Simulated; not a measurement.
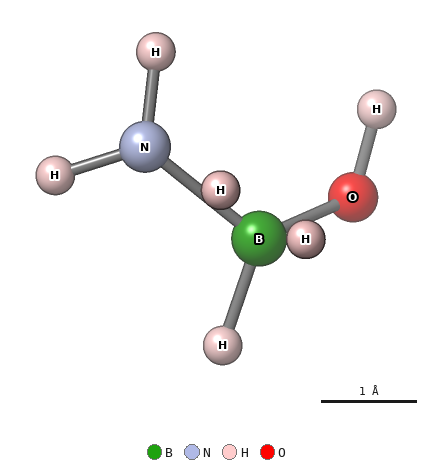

Figure 1. The input geometry (ball-and-stick view, seen at a tilt). Bond lengths as drawn: B–H 1.20 Å, B–N 1.59 Å, B–O 1.39 Å, H–N 1.02 Å and H–O 0.97 Å.

**BNH6O: molecular dynamics (part 1 of 3)**

System: BNH6O.
Method: RKS B3LYP-D4/6-31G*.

It belongs to a series of runs on one base structure; here: dynamics from the highest image of the converged band.

### Input file
```yaml
crystal:
  periodic: [false, false, false]
  atoms:
    - { symbol: B, position_ang: [0.008792, 0.098609, 0.185307] }
    - { symbol: "N", position_ang: [-0.046524, 0.211897, 1.77521] }
    - { symbol: H, position_ang: [-0.905539, -0.053943, 2.248308] }
    - { symbol: H, position_ang: [0.771915, -0.082356, 2.298749] }
    - { symbol: H, position_ang: [1.140465, 0.069786, -0.202362] }
    - { symbol: O, position_ang: [-0.90632, -0.696816, -0.497325] }
    - { symbol: H, position_ang: [-1.797174, -0.669896, -0.123063] }
    - { symbol: H, position_ang: [-0.329967, 1.521883, 0.051861] }
    - { symbol: H, position_ang: [-0.19685, 1.309635, 1.057216] }
basis:
  gaussian: { orbitals: "6-31G*" }
hamiltonian:
  xc: b3lyp
  dispersion: d4
md:
  timestep: 0.5
  n_steps: 200
  ensemble: nve
  temperature: 300.0
  initial_velocities: maxwell_boltzmann
  seed: 7454
```

Run on 1 thread of AMD EPYC (Zen 5), 32 GiB of memory available, shared host.

Launch command:
```bash
dft run input.yaml --threads 1 --pin off --max-ram 2048MiB --backend cpu --events-out ev --progress --plain --runs-dir out
```

### The program's output
```
Engine: dft, x86_64-unknown-linux-gnu
Functional definition: B3LYP
  parameter a0 = 0.2
  parameter ax = 0.72
  parameter ac = 0.81
  exchange = (1 - a0 - ax)*slater_x + ax*b88_x + a0*exact_x
  correlation = (1 - ac)*vwn_rpa_c + ac*lyp_c
666 factors; integrals over basis functions are off by at most 6.1e-4 eV
mean field evaluation 1: about -4303.2598 eV, gradient 6.3e1 eV
mean field evaluation 2: about -4293.8299 eV, gradient 9.3e1 eV
mean field evaluation 4: about -4310.4556 eV, gradient 3.7e0 eV
mean field evaluation 8: about -4310.4818 eV, gradient 1.8e-2 eV
mean field -4310.48179797 eV, -158.4072843259 hartree, gradient 1.8e-5 eV, S^2 0.000000; 0 other end points of the search recorded, 0 dependent functions left out
the calculation of the forces begins
reference -4310.48198330 eV, -158.4072911366 hartree; 13, 13 occupied and 44, 44 virtual orbitals, 666 factors
md step     0: t =     0.00 fs  T =   300.0 K  F+E_penalty+E_count = -4310.65337042 eV  E_kin = 0.271446 eV  conserved = -4310.38192442 eV  (23 SCF iters)
these checks for a lower state are left out or cut short: starts, cluster_reference, orbital_swaps, neighbouring_geometries, increment
666 factors; integrals over basis functions are off by at most 6.0e-4 eV
mean field evaluation 16: about -4310.4747 eV, gradient 2.5e-3 eV
mean field -4310.47446791 eV, -158.4070149510 hartree, gradient 7.6e-5 eV, S^2 0.000000; 0 other end points of the search recorded, 0 dependent functions left out
the calculation of the forces begins
reference -4310.47465269 eV, -158.4070217416 hartree; 13, 13 occupied and 44, 44 virtual orbitals, 666 factors
md step     1: t =     0.50 fs  T =   292.3 K  F+E_penalty+E_count = -4310.64622369 eV  E_kin = 0.264444 eV  conserved = -4310.38177962 eV  (24 SCF iters, 3 dispersion substeps)
[... from here on the SCF iterations and repeated set-up lines of each step are left out, up to the last step ...]
md step     2: t =     1.00 fs  T =   271.4 K  F+E_penalty+E_count = -4310.62702406 eV  E_kin = 0.245613 eV  conserved = -4310.38141155 eV  (24 SCF iters, 3 dispersion substeps)
md step     3: t =     1.50 fs  T =   243.8 K  F+E_penalty+E_count = -4310.60153321 eV  E_kin = 0.220578 eV  conserved = -4310.38095570 eV  (25 SCF iters, 3 dispersion substeps)
md step     4: t =     2.00 fs  T =   217.0 K  F+E_penalty+E_count = -4310.57692138 eV  E_kin = 0.196367 eV  conserved = -4310.38055434 eV  (25 SCF iters, 3 dispersion substeps)
md step     5: t =     2.50 fs  T =   198.0 K  F+E_penalty+E_count = -4310.55950816 eV  E_kin = 0.179189 eV  conserved = -4310.38031882 eV  (25 SCF iters, 3 dispersion substeps)
md step     6: t =     3.00 fs  T =   190.9 K  F+E_penalty+E_count = -4310.55299031 eV  E_kin = 0.172687 eV  conserved = -4310.38030332 eV  (25 SCF iters, 3 dispersion substeps)
md step     7: t =     3.50 fs  T =   195.7 K  F+E_penalty+E_count = -4310.55759305 eV  E_kin = 0.177105 eV  conserved = -4310.38048818 eV  (24 SCF iters, 3 dispersion substeps)
md step     8: t =     4.00 fs  T =   209.6 K  F+E_penalty+E_count = -4310.57040204 eV  E_kin = 0.189623 eV  conserved = -4310.38077921 eV  (24 SCF iters, 3 dispersion substeps)
md step     9: t =     4.50 fs  T =   227.5 K  F+E_penalty+E_count = -4310.58686287 eV  E_kin = 0.205831 eV  conserved = -4310.38103139 eV  (24 SCF iters, 3 dispersion substeps)
md step    10: t =     5.00 fs  T =   245.3 K  F+E_penalty+E_count = -4310.60304173 eV  E_kin = 0.221941 eV  conserved = -4310.38110122 eV  (24 SCF iters, 3 dispersion substeps)
md step    11: t =     5.50 fs  T =   261.8 K  F+E_penalty+E_count = -4310.61780996 eV  E_kin = 0.236891 eV  conserved = -4310.38091899 eV  (24 SCF iters, 3 dispersion substeps)
md step    12: t =     6.00 fs  T =   280.0 K  F+E_penalty+E_count = -4310.63392121 eV  E_kin = 0.253377 eV  conserved = -4310.38054456 eV  (24 SCF iters, 3 dispersion substeps)
md step    13: t =     6.50 fs  T =   306.5 K  F+E_penalty+E_count = -4310.65745002 eV  E_kin = 0.277285 eV  conserved = -4310.38016484 eV  (24 SCF iters, 3 dispersion substeps)
md step    14: t =     7.00 fs  T =   348.6 K  F+E_penalty+E_count = -4310.69546639 eV  E_kin = 0.315414 eV  conserved = -4310.38005280 eV  (24 SCF iters, 3 dispersion substeps)
md step    15: t =     7.50 fs  T =   409.6 K  F+E_penalty+E_count = -4310.75099087 eV  E_kin = 0.370577 eV  conserved = -4310.38041403 eV  (24 SCF iters, 3 dispersion substeps)
md step    16: t =     8.00 fs  T =   484.2 K  F+E_penalty+E_count = -4310.81925296 eV  E_kin = 0.438086 eV  conserved = -4310.38116689 eV  (24 SCF iters, 3 dispersion substeps)
md step    17: t =     8.50 fs  T =   561.7 K  F+E_penalty+E_count = -4310.89016355 eV  E_kin = 0.508228 eV  conserved = -4310.38193526 eV  (24 SCF iters, 3 dispersion substeps)
md step    18: t =     9.00 fs  T =   632.7 K  F+E_penalty+E_count = -4310.95459585 eV  E_kin = 0.572464 eV  conserved = -4310.38213224 eV  (24 SCF iters, 3 dispersion substeps)
md step    19: t =     9.50 fs  T =   697.8 K  F+E_penalty+E_count = -4311.01269968 eV  E_kin = 0.631364 eV  conserved = -4310.38133617 eV  (22 SCF iters, 3 dispersion substeps)
md step    20: t =    10.00 fs  T =   772.4 K  F+E_penalty+E_count = -4311.07884646 eV  E_kin = 0.698843 eV  conserved = -4310.38000379 eV  (24 SCF iters, 3 dispersion substeps)
md step    21: t =    10.50 fs  T =   877.7 K  F+E_penalty+E_count = -4311.17366143 eV  E_kin = 0.794159 eV  conserved = -4310.37950264 eV  (24 SCF iters, 3 dispersion substeps)
md step    22: t =    11.00 fs  T =  1021.1 K  F+E_penalty+E_count = -4311.30443675 eV  E_kin = 0.923885 eV  conserved = -4310.38055159 eV  (24 SCF iters, 3 dispersion substeps)
md step    23: t =    11.50 fs  T =  1186.1 K  F+E_penalty+E_count = -4311.45542997 eV  E_kin = 1.073244 eV  conserved = -4310.38218599 eV  (23 SCF iters, 3 dispersion substeps)
md step    24: t =    12.00 fs  T =  1346.4 K  F+E_penalty+E_count = -4311.60136567 eV  E_kin = 1.218251 eV  conserved = -4310.38311476 eV  (24 SCF iters, 3 dispersion substeps)
md step    25: t =    12.50 fs  T =  1484.7 K  F+E_penalty+E_count = -4311.72647377 eV  E_kin = 1.343409 eV  conserved = -4310.38306459 eV  (24 SCF iters, 3 dispersion substeps)
md step    26: t =    13.00 fs  T =  1599.6 K  F+E_penalty+E_count = -4311.82988620 eV  E_kin = 1.447395 eV  conserved = -4310.38249108 eV  (24 SCF iters, 3 dispersion substeps)
md step    27: t =    13.50 fs  T =  1699.5 K  F+E_penalty+E_count = -4311.91959365 eV  E_kin = 1.537728 eV  conserved = -4310.38186613 eV  (24 SCF iters, 3 dispersion substeps)
md step    28: t =    14.00 fs  T =  1794.3 K  F+E_penalty+E_count = -4312.00489572 eV  E_kin = 1.623496 eV  conserved = -4310.38139925 eV  (23 SCF iters, 3 dispersion substeps)
md step    29: t =    14.50 fs  T =  1891.7 K  F+E_penalty+E_count = -4312.09276176 eV  E_kin = 1.711635 eV  conserved = -4310.38112692 eV  (23 SCF iters, 3 dispersion substeps)
md step    30: t =    15.00 fs  T =  1996.3 K  F+E_penalty+E_count = -4312.18746158 eV  E_kin = 1.806293 eV  conserved = -4310.38116880 eV  (24 SCF iters, 3 dispersion substeps)
md step    31: t =    15.50 fs  T =  2107.5 K  F+E_penalty+E_count = -4312.28863803 eV  E_kin = 1.906895 eV  conserved = -4310.38174279 eV  (24 SCF iters, 3 dispersion substeps)
md step    32: t =    16.00 fs  T =  2215.7 K  F+E_penalty+E_count = -4312.38764422 eV  E_kin = 2.004820 eV  conserved = -4310.38282462 eV  (24 SCF iters, 3 dispersion substeps)
md step    33: t =    16.50 fs  T =  2303.9 K  F+E_penalty+E_count = -4312.46849783 eV  E_kin = 2.084652 eV  conserved = -4310.38384602 eV  (24 SCF iters, 3 dispersion substeps)
md step    34: t =    17.00 fs  T =  2358.0 K  F+E_penalty+E_count = -4312.51738474 eV  E_kin = 2.133575 eV  conserved = -4310.38380968 eV  (24 SCF iters, 3 dispersion substeps)
md step    35: t =    17.50 fs  T =  2381.5 K  F+E_penalty+E_count = -4312.53709358 eV  E_kin = 2.154784 eV  conserved = -4310.38230914 eV  (24 SCF iters, 3 dispersion substeps)
md step    36: t =    18.00 fs  T =  2398.4 K  F+E_penalty+E_count = -4312.55090417 eV  E_kin = 2.170116 eV  conserved = -4310.38078779 eV  (23 SCF iters, 3 dispersion substeps)
md step    37: t =    18.50 fs  T =  2431.1 K  F+E_penalty+E_count = -4312.58086200 eV  E_kin = 2.199680 eV  conserved = -4310.38118248 eV  (24 SCF iters, 3 dispersion substeps)
md step    38: t =    19.00 fs  T =  2473.7 K  F+E_penalty+E_count = -4312.62122403 eV  E_kin = 2.238280 eV  conserved = -4310.38294429 eV  (23 SCF iters, 3 dispersion substeps)
md step    39: t =    19.50 fs  T =  2499.9 K  F+E_penalty+E_count = -4312.64591722 eV  E_kin = 2.261989 eV  conserved = -4310.38392799 eV  (24 SCF iters, 3 dispersion substeps)
md step    40: t =    20.00 fs  T =  2492.5 K  F+E_penalty+E_count = -4312.63866848 eV  E_kin = 2.255301 eV  conserved = -4310.38336777 eV  (24 SCF iters, 3 dispersion substeps)
md step    41: t =    20.50 fs  T =  2457.8 K  F+E_penalty+E_count = -4312.60586897 eV  E_kin = 2.223859 eV  conserved = -4310.38200962 eV  (24 SCF iters, 3 dispersion substeps)
md step    42: t =    21.00 fs  T =  2416.3 K  F+E_penalty+E_count = -4312.56711303 eV  E_kin = 2.186346 eV  conserved = -4310.38076653 eV  (24 SCF iters, 3 dispersion substeps)
md step    43: t =    21.50 fs  T =  2388.4 K  F+E_penalty+E_count = -4312.54120738 eV  E_kin = 2.161107 eV  conserved = -4310.38010005 eV  (24 SCF iters, 3 dispersion substeps)
md step    44: t =    22.00 fs  T =  2385.1 K  F+E_penalty+E_count = -4312.53819975 eV  E_kin = 2.158125 eV  conserved = -4310.38007499 eV  (24 SCF iters, 3 dispersion substeps)
md step    45: t =    22.50 fs  T =  2406.7 K  F+E_penalty+E_count = -4312.55824884 eV  E_kin = 2.177637 eV  conserved = -4310.38061218 eV  (24 SCF iters, 3 dispersion substeps)
md step    46: t =    23.00 fs  T =  2443.9 K  F+E_penalty+E_count = -4312.59294611 eV  E_kin = 2.211333 eV  conserved = -4310.38161351 eV  (23 SCF iters, 3 dispersion substeps)
md step    47: t =    23.50 fs  T =  2479.9 K  F+E_penalty+E_count = -4312.62669094 eV  E_kin = 2.243876 eV  conserved = -4310.38281530 eV  (24 SCF iters, 3 dispersion substeps)
md step    48: t =    24.00 fs  T =  2495.1 K  F+E_penalty+E_count = -4312.64125927 eV  E_kin = 2.257636 eV  conserved = -4310.38362307 eV  (26 SCF iters, 3 dispersion substeps)
md step    49: t =    24.50 fs  T =  2478.4 K  F+E_penalty+E_count = -4312.62574650 eV  E_kin = 2.242532 eV  conserved = -4310.38321487 eV  (26 SCF iters, 3 dispersion substeps)
md step    50: t =    25.00 fs  T =  2439.4 K  F+E_penalty+E_count = -4312.58855104 eV  E_kin = 2.207182 eV  conserved = -4310.38136872 eV  (24 SCF iters, 3 dispersion substeps)
md step    51: t =    25.50 fs  T =  2408.2 K  F+E_penalty+E_count = -4312.55857154 eV  E_kin = 2.178980 eV  conserved = -4310.37959129 eV  (24 SCF iters, 3 dispersion substeps)
md step    52: t =    26.00 fs  T =  2411.6 K  F+E_penalty+E_count = -4312.56200780 eV  E_kin = 2.182039 eV  conserved = -4310.37996909 eV  (24 SCF iters, 3 dispersion substeps)
md step    53: t =    26.50 fs  T =  2444.0 K  F+E_penalty+E_count = -4312.59346423 eV  E_kin = 2.211367 eV  conserved = -4310.38209709 eV  (25 SCF iters, 3 dispersion substeps)
md step    54: t =    27.00 fs  T =  2473.3 K  F+E_penalty+E_count = -4312.62151129 eV  E_kin = 2.237852 eV  conserved = -4310.38365953 eV  (25 SCF iters, 3 dispersion substeps)
md step    55: t =    27.50 fs  T =  2473.1 K  F+E_penalty+E_count = -4312.62126486 eV  E_kin = 2.237702 eV  conserved = -4310.38356323 eV  (24 SCF iters, 3 dispersion substeps)
md step    56: t =    28.00 fs  T =  2442.0 K  F+E_penalty+E_count = -4312.59198025 eV  E_kin = 2.209578 eV  conserved = -4310.38240235 eV  (24 SCF iters, 3 dispersion substeps)
md step    57: t =    28.50 fs  T =  2397.1 K  F+E_penalty+E_count = -4312.55006980 eV  E_kin = 2.168947 eV  conserved = -4310.38112274 eV  (22 SCF iters, 3 dispersion substeps)
md step    58: t =    29.00 fs  T =  2359.2 K  F+E_penalty+E_count = -4312.51494464 eV  E_kin = 2.134655 eV  conserved = -4310.38028936 eV  (25 SCF iters, 3 dispersion substeps)
md step    59: t =    29.50 fs  T =  2342.4 K  F+E_penalty+E_count = -4312.49956472 eV  E_kin = 2.119477 eV  conserved = -4310.38008770 eV  (25 SCF iters, 3 dispersion substeps)
md step    60: t =    30.00 fs  T =  2350.3 K  F+E_penalty+E_count = -4312.50709310 eV  E_kin = 2.126567 eV  conserved = -4310.38052616 eV  (25 SCF iters, 3 dispersion substeps)
md step    61: t =    30.50 fs  T =  2375.2 K  F+E_penalty+E_count = -4312.53064248 eV  E_kin = 2.149104 eV  conserved = -4310.38153835 eV  (25 SCF iters, 3 dispersion substeps)
md step    62: t =    31.00 fs  T =  2400.0 K  F+E_penalty+E_count = -4312.55439335 eV  E_kin = 2.171525 eV  conserved = -4310.38286829 eV  (24 SCF iters, 3 dispersion substeps)
md step    63: t =    31.50 fs  T =  2403.0 K  F+E_penalty+E_count = -4312.55820910 eV  E_kin = 2.174326 eV  conserved = -4310.38388330 eV  (24 SCF iters, 3 dispersion substeps)
md step    64: t =    32.00 fs  T =  2370.1 K  F+E_penalty+E_count = -4312.52812528 eV  E_kin = 2.144485 eV  conserved = -4310.38364045 eV  (24 SCF iters, 3 dispersion substeps)
md step    65: t =    32.50 fs  T =  2308.1 K  F+E_penalty+E_count = -4312.47015931 eV  E_kin = 2.088404 eV  conserved = -4310.38175482 eV  (24 SCF iters, 3 dispersion substeps)
md step    66: t =    33.00 fs  T =  2248.3 K  F+E_penalty+E_count = -4312.41398741 eV  E_kin = 2.034349 eV  conserved = -4310.37963802 eV  (25 SCF iters, 3 dispersion substeps)
md step    67: t =    33.50 fs  T =  2223.1 K  F+E_penalty+E_count = -4312.39102368 eV  E_kin = 2.011508 eV  conserved = -4310.37951538 eV  (25 SCF iters, 3 dispersion substeps)
md step    68: t =    34.00 fs  T =  2234.7 K  F+E_penalty+E_count = -4312.40333005 eV  E_kin = 2.022031 eV  conserved = -4310.38129948 eV  (25 SCF iters, 3 dispersion substeps)
md step    69: t =    34.50 fs  T =  2256.6 K  F+E_penalty+E_count = -4312.42461313 eV  E_kin = 2.041775 eV  conserved = -4310.38283780 eV  (24 SCF iters, 3 dispersion substeps)
md step    70: t =    35.00 fs  T =  2262.6 K  F+E_penalty+E_count = -4312.43024953 eV  E_kin = 2.047264 eV  conserved = -4310.38298589 eV  (24 SCF iters, 3 dispersion substeps)
md step    71: t =    35.50 fs  T =  2247.2 K  F+E_penalty+E_count = -4312.41554049 eV  E_kin = 2.033349 eV  conserved = -4310.38219161 eV  (23 SCF iters, 3 dispersion substeps)
md step    72: t =    36.00 fs  T =  2221.2 K  F+E_penalty+E_count = -4312.39100132 eV  E_kin = 2.009762 eV  conserved = -4310.38123921 eV  (24 SCF iters, 3 dispersion substeps)
md step    73: t =    36.50 fs  T =  2199.6 K  F+E_penalty+E_count = -4312.37079201 eV  E_kin = 1.990220 eV  conserved = -4310.38057244 eV  (24 SCF iters, 3 dispersion substeps)
md step    74: t =    37.00 fs  T =  2193.6 K  F+E_penalty+E_count = -4312.36518385 eV  E_kin = 1.984842 eV  conserved = -4310.38034176 eV  (24 SCF iters, 3 dispersion substeps)
md step    75: t =    37.50 fs  T =  2207.2 K  F+E_penalty+E_count = -4312.37769787 eV  E_kin = 1.997105 eV  conserved = -4310.38059299 eV  (25 SCF iters, 3 dispersion substeps)
md step    76: t =    38.00 fs  T =  2235.7 K  F+E_penalty+E_count = -4312.40427823 eV  E_kin = 2.022946 eV  conserved = -4310.38133265 eV  (23 SCF iters, 3 dispersion substeps)
md step    77: t =    38.50 fs  T =  2266.7 K  F+E_penalty+E_count = -4312.43337828 eV  E_kin = 2.050982 eV  conserved = -4310.38239642 eV  (23 SCF iters, 3 dispersion substeps)
md step    78: t =    39.00 fs  T =  2283.2 K  F+E_penalty+E_count = -4312.44910374 eV  E_kin = 2.065853 eV  conserved = -4310.38325039 eV  (24 SCF iters, 3 dispersion substeps)
md step    79: t =    39.50 fs  T =  2273.4 K  F+E_penalty+E_count = -4312.44006480 eV  E_kin = 2.057041 eV  conserved = -4310.38302417 eV  (24 SCF iters, 3 dispersion substeps)
md step    80: t =    40.00 fs  T =  2244.4 K  F+E_penalty+E_count = -4312.41209799 eV  E_kin = 2.030780 eV  conserved = -4310.38131799 eV  (24 SCF iters, 3 dispersion substeps)
md step    81: t =    40.50 fs  T =  2224.4 K  F+E_penalty+E_count = -4312.39214550 eV  E_kin = 2.012687 eV  conserved = -4310.37945893 eV  (25 SCF iters, 3 dispersion substeps)
md step    82: t =    41.00 fs  T =  2241.3 K  F+E_penalty+E_count = -4312.40760681 eV  E_kin = 2.028011 eV  conserved = -4310.37959581 eV  (23 SCF iters, 3 dispersion substeps)
md step    83: t =    41.50 fs  T =  2293.1 K  F+E_penalty+E_count = -4312.45646768 eV  E_kin = 2.074869 eV  conserved = -4310.38159847 eV  (25 SCF iters, 3 dispersion substeps)
md step    84: t =    42.00 fs  T =  2349.4 K  F+E_penalty+E_count = -4312.50907563 eV  E_kin = 2.125818 eV  conserved = -4310.38325746 eV  (24 SCF iters, 3 dispersion substeps)
md step    85: t =    42.50 fs  T =  2382.4 K  F+E_penalty+E_count = -4312.53903496 eV  E_kin = 2.155651 eV  conserved = -4310.38338426 eV  (23 SCF iters, 3 dispersion substeps)
md step    86: t =    43.00 fs  T =  2386.8 K  F+E_penalty+E_count = -4312.54205100 eV  E_kin = 2.159592 eV  conserved = -4310.38245876 eV  (23 SCF iters, 3 dispersion substeps)
```

Run time: the B3LYP-D4/6-31G* dynamics run behind this (9 atoms in its input) needed 2.1 min of wall time on one thread of AMD EPYC 9R45 (Zen 5). The machine was shared, and the program was a development build.
